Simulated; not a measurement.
# LiAlF₄: crystal structure

LiAlF₄ in the orthorhombic space group Pmm2; a = 3.668 Å, b = 6.115 Å and c = 3.550 Å. This is the relaxed structure, by PBEsol.

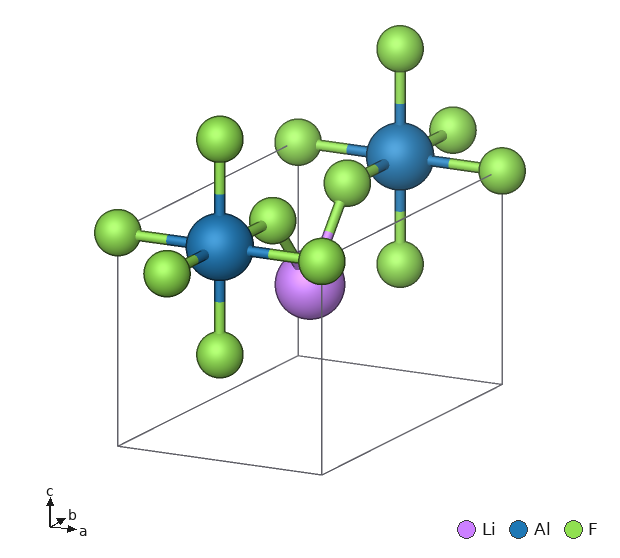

The frame is the conventional cell. Atoms beyond the cell are drawn where they complete the neighbours of those inside.

**How many F atoms surround each Li, and how far away?** Two F, 1.86 Å away.

**How many F atoms surround each Al, and how are they arranged?** Six F, at the corners of an octahedron, 1.77–1.83 Å away.

The structure was constructed for the calculation and doesn't come from an experiment.

Run time: 26 s on 8 threads of Arm Neoverse V1, shared host (cell relaxation, PBEsol, LiAlF4, 6 atoms, k-mesh 6×6×4, cutoff 420 eV).
